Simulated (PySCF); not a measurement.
**SF (Monosulfur monofluoride) at UHF/STO-3G**

Aim: the vertical ionisation energy of SF (Monosulfur monofluoride) at UHF/STO-3G, from 2 runs. The job is set up through a Python script.

Program for the calculation: PySCF 2.14.0.

## (1) Starting point

The species is SF (2 atoms), meant as a doublet with charge 0. SMILES: `F[S]`. Geometry: relaxed at PBE0-D4/def2-TZVP.

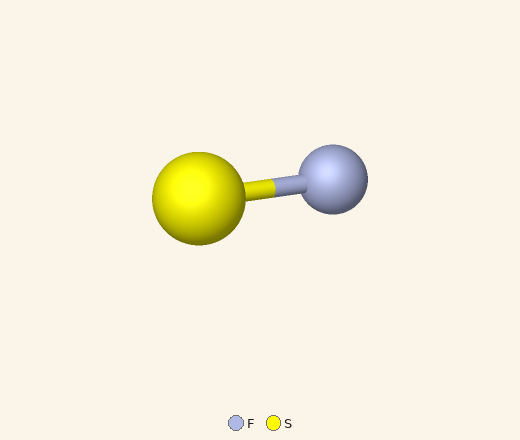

Viewed from a chosen angle; fluorine light blue, sulfur yellow.

## (2) The energy at UHF/STO-3G

Contents of run.py:

```python
# Monosulfur monofluoride
from pyscf import gto, scf

mol = gto.Mole()
mol.atom = '''
F        0.000000       0.000000       0.016120
S        0.000000       0.000000       1.610410
'''
mol.max_memory = 1860
mol.verbose = 3
mol.spin = 1
mol.basis = 'sto-3g'
mol.build()

hf = scf.UHF(mol)
hf.conv_tol = 1e-10
hf.kernel()
if not hf.converged:
    hf = hf.newton().run(hf.mo_coeff, hf.mo_occ)

energy = hf.e_tot
print('E(%s) = %.9f' % ('HF', energy))
```

Launch:

```sh
$ OMP_NUM_THREADS=1 python run.py
```

Log:

```text
converged SCF energy = -491.147500376674  <S^2> = 0.75389392  2S+1 = 2.0038901
E(HF) = -491.147500377
```

Run time: 0.64 s. Hardware: 1 thread of Arm Neoverse V1, shared host; peak memory 0.099 GiB.

## (3) The singlet cation at the same level

Contents of input.py:

```python
from pyscf import gto

mol = gto.M(
    atom='F -0.000000 -0.000000 0.016120; S 0.000000 0.000000 1.610410',
    max_memory=1860,
    verbose=3,
    spin=0,
    charge=1,
    basis='sto-3g',
)

calc0 = mol.RHF()
calc0.conv_tol = 1e-10
calc0.kernel()
if not calc0.converged:
    calc0 = calc0.newton().run(calc0.mo_coeff, calc0.mo_occ)

e_tot = calc0.e_tot
print('Final energy', e_tot)
```

Launch:

```sh
$ OMP_NUM_THREADS=1 python input.py
```

Log:

```text
converged SCF energy = -490.828503110773
Final energy -490.82850311077254
```

Run time: 0.78 s. Hardware: 1 thread of Arm Neoverse V1, shared host; peak memory 0.12 GiB.

## (4) What came out

At UHF/STO-3G:

| quantity | value |
| --- | --- |
| doublet SF: total energy | -491.14750 Eh |
| doublet SF: dipole moment | 0.60 D |
| doublet SF: HOMO energy (highest over α and β) | -6.48 eV |
| doublet SF: LUMO energy (lowest over α and β) | 5.59 eV |
| doublet SF: ⟨S²⟩ | 0.754 |
| singlet cation: total energy | -490.82850 Eh |
| singlet cation: HOMO energy | -18.82 eV |
| singlet cation: LUMO energy | -8.46 eV |
| singlet cation: HOMO–LUMO gap | 10.35 eV |
| vertical ionisation energy (to the singlet cation) | 8.680 eV |

**Reading.** The vertical ionisation energy comes to 8.68 eV (838 kJ/mol). Only the singlet of the ionised species was computed; a triplet could lie lower. In a minimal basis such a difference can be off by several eV, whatever the method.
